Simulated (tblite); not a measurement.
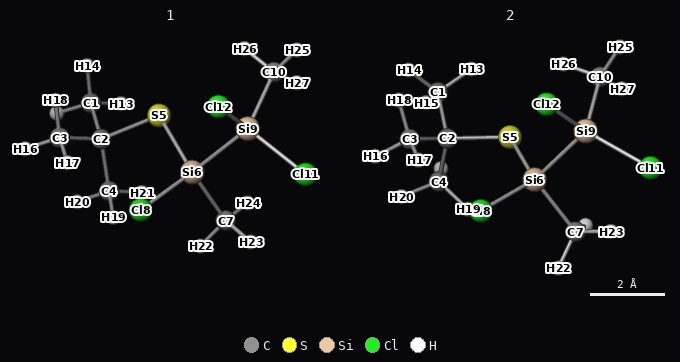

Two geometries of C$_{6}$H$_{15}$Cl$_{3}$SSi$_{2}$, drawn at one scale. One is the start of a relaxation, the other its converged end. Style: ball-and-stick. Shown at a tilt.

The calculation used GFN2-xTB geometry optimisation, gas phase (tblite 0.8.0). 

Which geometry has the lower energy?

Structure 1 is the relaxed one. The energy falls by 150.5 kJ/mol in 142 geometry steps. H21 moves most after the best rigid fit: 1.51 Å. Largest moves by element: H 1.51 Å, S 0.74 Å, C 0.64 Å, Cl 0.40 Å, Si 0.21 Å. Some distances before and after: C2–S5 1.762 → 1.871 Å, S5–Si6 2.078 → 2.162 Å, Si6–Si9 2.257 → 2.328 Å, Si9–Cl12 2.081 → 2.030 Å. Bond angles that change, for instance: C2–S5–Si6 120.8° → 110.4°, C3–C2–S5 116.8° → 108.6°, Si6–Si9–C10 105.5° → 112.5°. Among other motions, groups turn about C1–C2 by about 60°, C2–C4 by about 50°, C2–S5 by about 40°. Cost: 5.7 s on 2 threads of Intel(R) Xeon(R) Platinum 8488C (shared host).
